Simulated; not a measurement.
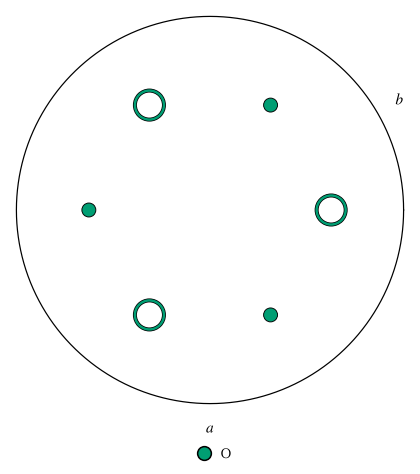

For PbO2, the geometry relaxed with the program, DFT PBE+D3(BJ), scalar-relativistic, plane waves, PAW; the starting structure was generated, so it need not be a known form of this composition: directions from one lead atom at (2/3, 1/3, 5/6) to its bonded neighbours, in stereographic projection down c (filled: above the plane of the page or in it, open: below). The drawing is computed from the coordinates (standard cell, symmetry found to 0.002 Å).

Neighbours are counted up to 2.59 Å for O.

```
CELL_PARAMETERS angstrom
3.49637 0.00000 0.00000
-1.74818 3.02794 0.00000
0.00000 0.00000 11.68091
ATOMIC_POSITIONS crystal
Pb 0.66667 0.33333 0.83333
O 0.00000 0.00000 0.74933
O 0.33333 0.66667 0.91734
Pb 0.33333 0.66667 0.16667
O 0.66667 0.33333 0.08266
O 0.00000 0.00000 0.25067
Pb 0.00000 0.00000 0.50000
O 0.33333 0.66667 0.41599
O 0.66667 0.33333 0.58401
```

Q: How many neighbours are there, and at what angles?

A: 6: 6 O at 2.24 Å. Angles between bonds: 78° (6×), 102° (6×), 180° (3×).

Q: What is the site's symmetry in the crystal?

A: Point group -3m (D3d), order 12: one threefold axis, three twofold axes, three mirror planes, an inversion centre. In No. 166, R-3m, hexagonal axes this is Wyckoff position 3b.

Run time: the PBE+D3(BJ) cell relaxation behind this (3 atoms in its input) needed 3.2 min of wall time on one thread of Arm Neoverse V2, with a peak memory of 0.68 GiB. The command was `dft run input.yaml --threads 1 --pin off --max-ram 2048MiB --backend cpu --events-out ev --progress --plain --runs-dir out`. The host was shared with other jobs. The program was a development build.
